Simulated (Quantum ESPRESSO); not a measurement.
# Band gap under strain: 1T-TiSe₂ monolayer

Runs of 1T-TiSe₂ monolayer, by PBE in Quantum ESPRESSO; each point is a run of its own.

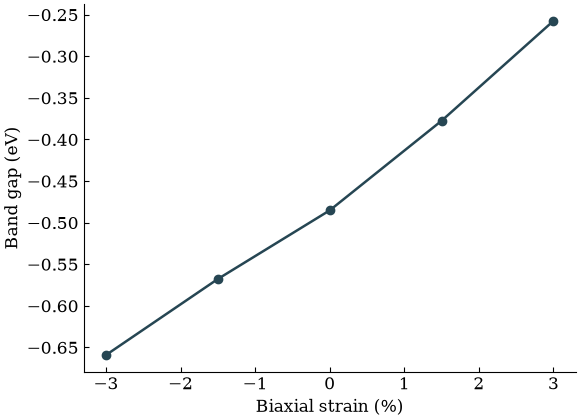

The gap is −0.49 eV in the starting cell, from which the strain counts, −0.66 eV at −3 % and −0.26 eV at +3 %. The gaps are taken between the mesh's k-points, so a finer mesh can make them a little smaller.

Values given without a source come from calculations.

Run time: 5.2 min on 2 MPI ranks of Arm Neoverse V2, shared host (Quantum ESPRESSO, whole script of 5 runs, PBE, TiSe2, k-mesh 12×12×1, cutoff 40 Ry).

[This study's Quantum ESPRESSO runs used version 7.5.]
